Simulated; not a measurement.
# Run report: Cr, atomic calculation

Atomic chromium (Cr) in the configuration [Ar] 3d5 4s1 (open shells shared over both j by 2j + 1). The speed of light is set to 411.108 atomic units. Computed at this level: Dirac Kohn-Sham, PBEsol, spin-unpolarised, spherical densities, point nucleus (the in-house radial solver).

**Input**
```
Z 24
configuration [Ar] 3d5 4s1 4p0 5s0
relativity Dirac
functional pbe_sol,pbe_sol
spin unpolarised
j_filling average
nucleus point
c 411.108
```

Energies in input and log are in hartree, lengths in bohr.

Launched within a batch (the task file carries these settings):
```bash
python <driver script> task.json out
```

**Log**
```
1s1/2   1   2.0000        -214.34157922
2s1/2   1   2.0000         -24.18132227
2p1/2   1   2.0000         -20.55572934
2p3/2   1   4.0000         -20.52099903
3s1/2   1   2.0000          -2.66262783
3p1/2   1   2.0000          -1.65771758
3p3/2   1   4.0000          -1.65363223
3d3/2   1   2.0000          -0.11051061
3d5/2   1   3.0000          -0.11019024
4s1/2   1   1.0000          -0.14445951
4p1/2   1   0.0000          -0.03501917
4p3/2   1   0.0000          -0.03491635
5s1/2   1   0.0000          -0.00144224
Etot -1043.684110598802
Ekin 1044.1060649265398
Encl -2482.6351402242535
Eh 442.07741491183793
Exc -47.23245021292598
err 4.176626320718909e-09
it 16
```

**Orbitals**

```
orbital  occupation  energy (eV)  ⟨r⟩ (bohr)  outer maximum (bohr)
     1s           2      −5832.5     0.06416                0.0422
     2s           2     −658.007      0.2960                 0.246
  2p1/2           2     −559.350      0.2608                 0.199
  2p3/2           4     −558.405      0.2611                 0.199
     3s           2      −72.454      0.9101                 0.783
  3p1/2           2      −45.109      0.9689                 0.800
  3p3/2           4      −44.998      0.9699                 0.801
     4s           1       −3.931       3.454                  2.78
  3d3/2           2       −3.007       1.503                 0.836
  3d5/2           3       −2.998       1.504                 0.836
  4p1/2           0       −0.953       5.218                  3.90
  4p3/2           0       −0.950       5.224                  3.90
```

**Slater integrals of the outer shells (hartree)**

```csv
integral,value
"F0(3d5/2,3d5/2)",0.6440
"F2(3d5/2,3d5/2)",0.2790
"F4(3d5/2,3d5/2)",0.1704
"F0(3d5/2,3d3/2)",0.6443
"F2(3d5/2,3d3/2)",0.2791
"F4(3d5/2,3d3/2)",0.1704
"G0(3d5/2,3d3/2)",0.6442
"G2(3d5/2,3d3/2)",0.2791
"G4(3d5/2,3d3/2)",0.1704
"F0(3d5/2,4s1/2)",0.3282
"G2(3d5/2,4s1/2)",0.0541
"F0(3d5/2,3p3/2)",0.7618
"F2(3d5/2,3p3/2)",0.3416
"G1(3d5/2,3p3/2)",0.4228
```

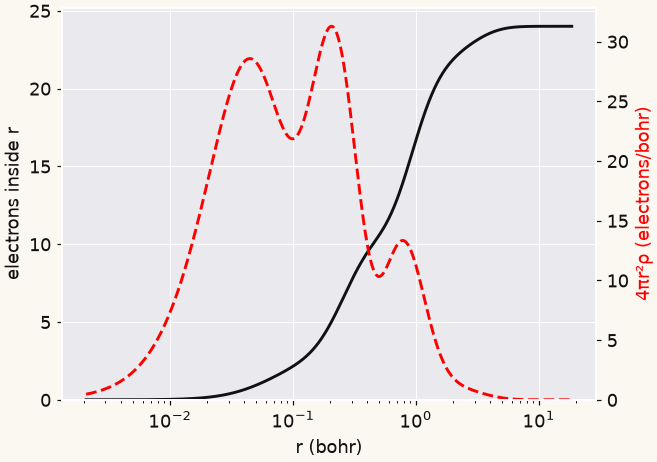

Fig. 1: The number of electrons inside radius r (solid) and the radial density 4πr²ρ (dashed). The count levels off at 24 electrons. Half of them lie within 0.631 bohr, 90 % within 1.87 bohr and 99 % within 4.70 bohr. The radial density has minima at 0.0994 and 0.500 bohr, where the count stands at 2.1 and 10.6; these part the shells that the density resolves.

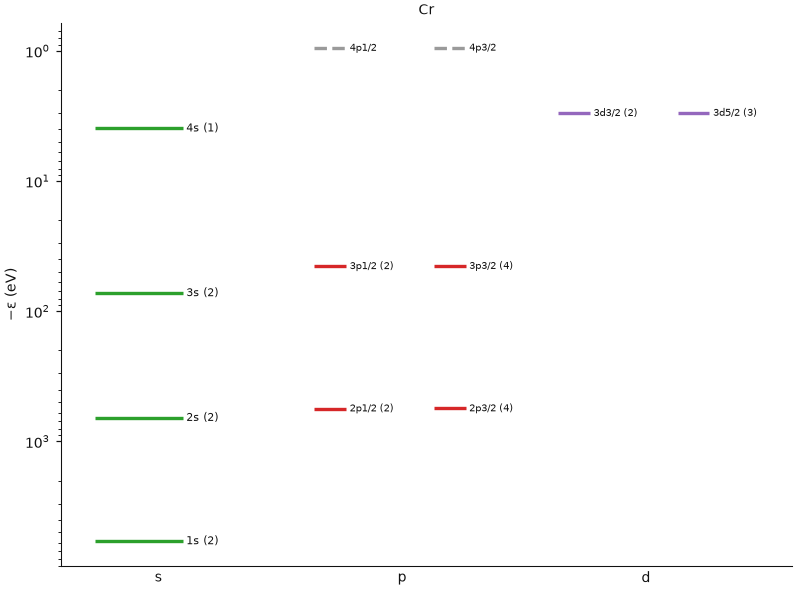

Fig. 2: The occupied levels and a few empty ones, on a logarithmic scale of binding energy, are drawn (occupations in brackets, the lower j at the left of each column, empty levels dashed). The highest occupied level is 3d5/2 at −3.00 eV. The highest 5 occupied levels, from the top down, are 3d5/2 (−3.00 eV), 3d3/2 (−3.01 eV), 4s (−3.93 eV), 3p3/2 (−45.0 eV), 3p1/2 (−45.1 eV). The lowest empty level drawn is 4p1/2 at −0.953 eV. Spin-orbit splittings: 4p 0.00280 eV, 3d 0.00872 eV, 3p 0.111 eV, 2p 0.945 eV.

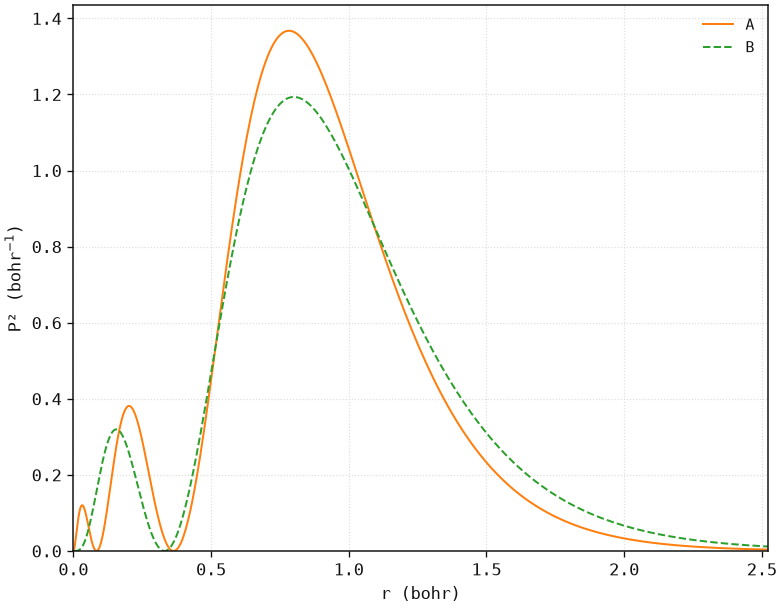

Fig. 3: The radial probability densities P² (large components) of 3p3/2 and 3s. A is 3s; B is 3p3/2. 3s: outer maximum at 0.783 bohr, ⟨r⟩ = 0.910 bohr, 2 nodes, eigenvalue −72.5 eV; 3p3/2: outer maximum at 0.801 bohr, ⟨r⟩ = 0.970 bohr, 1 node, eigenvalue −45.0 eV.

**Results in brief**

- outcome: converged
- total energy: −1043.6841 hartree
- kinetic energy: 1044.1061 hartree
- electron–nucleus energy: −2482.6351 hartree
- Hartree energy: 442.077415 hartree
- exchange–correlation energy: −47.232450 hartree
- radius at density 0.001 e/bohr³: 4.49 bohr
- SCF iterations: 16
- hardware: 1 thread of Arm Neoverse N1, 40 GiB of memory available, shared host

**Notes**

The speed of light is 3 times its true value, so the relativistic shifts and splittings are not those of the real element.

Run time: the run behind this needed 0.17 s of wall time on one thread of Arm Neoverse N1. The machine was shared with other jobs, which can slow a run.
